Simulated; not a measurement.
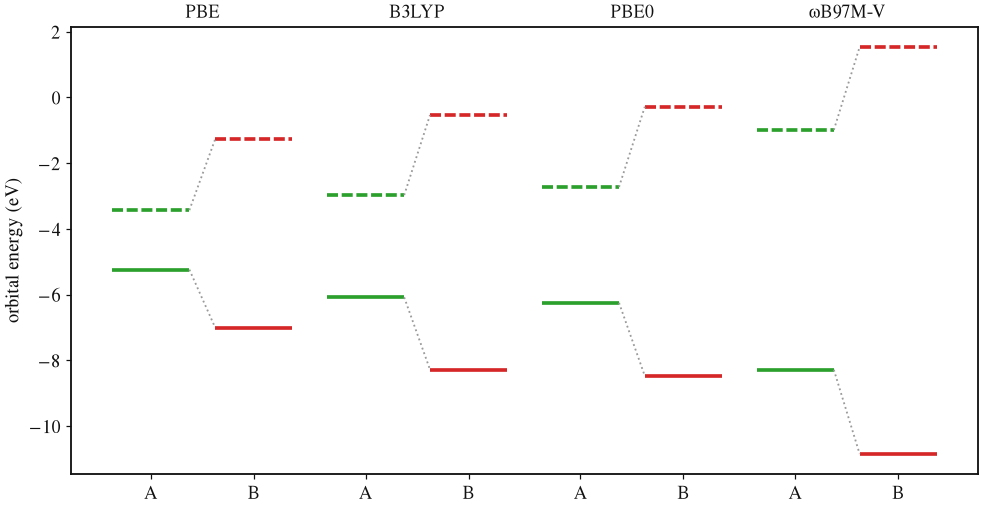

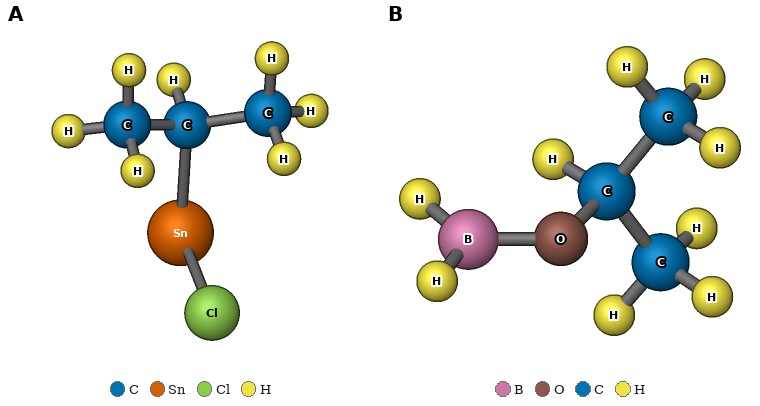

One change: A, C₃H₇ClSn (SMILES C[CH](C)[Sn][Cl]), becomes B, C₃H₉BO (SMILES BOC(C)C). SnCl (bound through Sn) on C is replaced by BH₂O (bound through O). HOMO (solid) and LUMO (dashed) computed in def2-TZVPP at PBE0-D4/def2-TZVP geometries, both minima by their frequencies, gas phase. Empty levels above zero depend strongly on the basis.

### What does the change do to HOMO and LUMO?

PBE: the HOMO falls by 1.76 eV, the LUMO rises by 2.16 eV, and the separation goes from 1.81 to 5.73 eV. B3LYP: the HOMO falls by 2.20 eV, the LUMO rises by 2.44 eV, and the separation goes from 3.11 to 7.74 eV. PBE0: the HOMO falls by 2.23 eV, the LUMO rises by 2.44 eV, and the separation goes from 3.53 to 8.19 eV. ωB97M-V: the HOMO falls by 2.56 eV, the LUMO rises by 2.52 eV, and the separation goes from 7.30 to 12.38 eV.

### Do the functionals agree on the effect?

They agree on the direction for both levels; the HOMO shift lies between −2.56 and −1.76 eV and the LUMO shift between 2.16 and 2.52 eV, while the separations themselves differ by up to 6.7 eV between functionals.

Caveats: core potentials past krypton; spin-orbit coupling is left out, and with Sn it can shift these values; one conformer of each flexible molecule.
